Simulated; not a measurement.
# Layer-resolved density of states of Li/Nb(100)

The density of states of Li/Nb(100), projected onto the atoms of each layer (PBE-D3(BJ), 5 × 5 k-points in the plane). Symbols along the top name the layers, the dashed line is the Fermi level. The brightest or darkest 1 % of values share one colour.

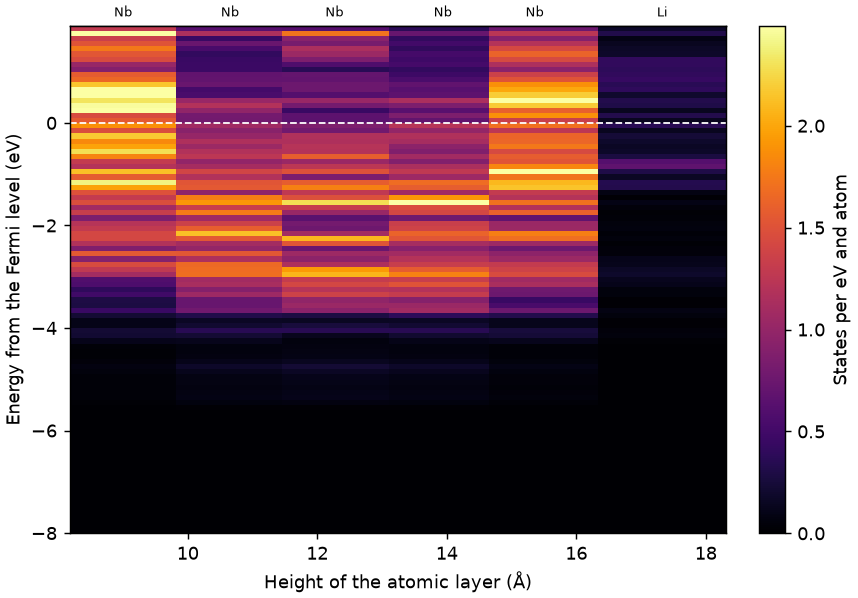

The filled Li states in this window gather around −0.9 eV: 65 % of them lie within 0.75 eV of it. Within 1 eV of the Fermi level the Nb layer at 9.0 Å has the most states, 1.99 per eV and atom, and the Li layer at 17.3 Å the fewest, 0.31. There is one Li atom to 21.8 Å² of surface. Li sits on the upper face alone, in hollows; whether it would rather sit elsewhere isn't told here. The lower face is bare. Only some of the empty bands were computed, so the map stops below the last of them and may lack states near its top.

Cost of the run (relaxation of atoms and DOS, PBE-D3(BJ), LiNb10, 22 atoms, k-mesh 5×5×1, cutoff 420 eV): 3.2 min of wall time on 4 threads of Arm Neoverse V1, shared host.
